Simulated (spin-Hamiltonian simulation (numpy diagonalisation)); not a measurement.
# EPR of a carbon triplet as the crystal turns

Each point is a computed resonance of a carbon centre with spin 1 at 9.4 GHz for one direction of the field in the zx plane. Spin S = 1; g = 2.0026; D = −1930 MHz. Nuclei are left out.

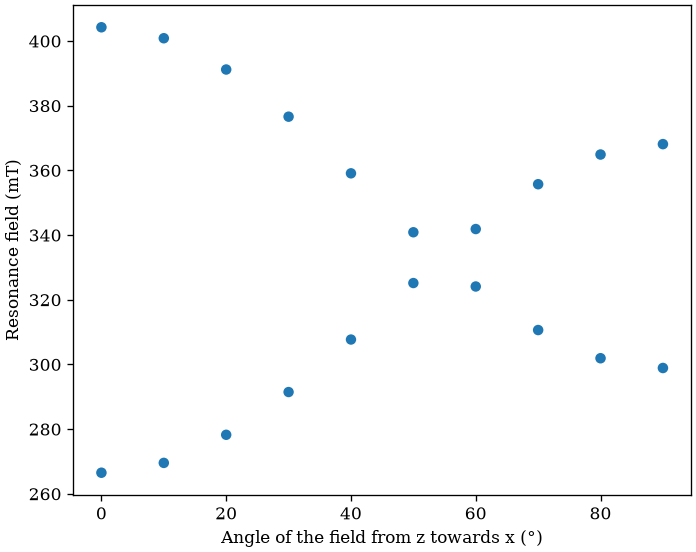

A spin of 1 has two allowed transitions in a strong field. With the field along z the lines run from 266.5 to 404.3 mT.
